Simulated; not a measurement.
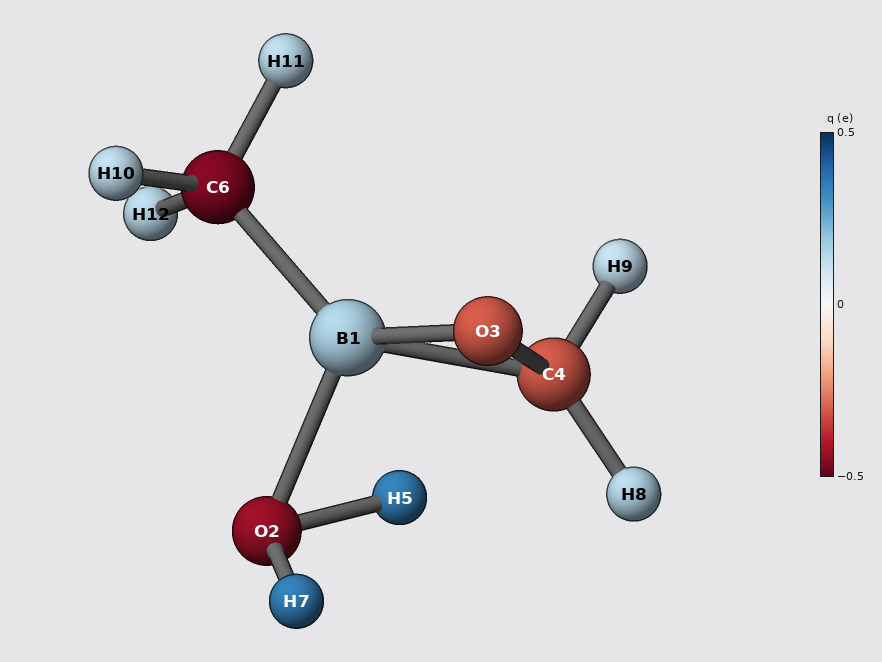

Atoms are coloured by their Mulliken charges. The geometry was computed by a saddle-point search with PBE0-D4/def2-TZVP. Properties computed with RKS PBE0-D4/def2-TZVP.

Which atom carries the highest charge (most positive or least negative)?

Answer. H5, H7 (0.34 e).

And the lowest?

Answer. C6 (−0.46 e).

Give the Mulliken charges atom by atom.

| atom | value (e) |
| --- | --- |
| B1 | 0.15 |
| O2 | −0.43 |
| O3 | −0.31 |
| C4 | −0.31 |
| H5 | 0.34 |
| C6 | −0.46 |
| H7 | 0.34 |
| H8 | 0.14 |
| H9 | 0.12 |
| H10 | 0.13 |
| H11 | 0.13 |
| H12 | 0.13 |

Mulliken values depend strongly on the basis set and can even reverse the polarity of a bond.

Timing: the PBE0-D4/def2-TZVP vibrational analysis behind this (12 atoms in its input) took 2 min (wall time) on 4 threads of Arm Neoverse V2. The host was shared with other jobs. The program was a development build.
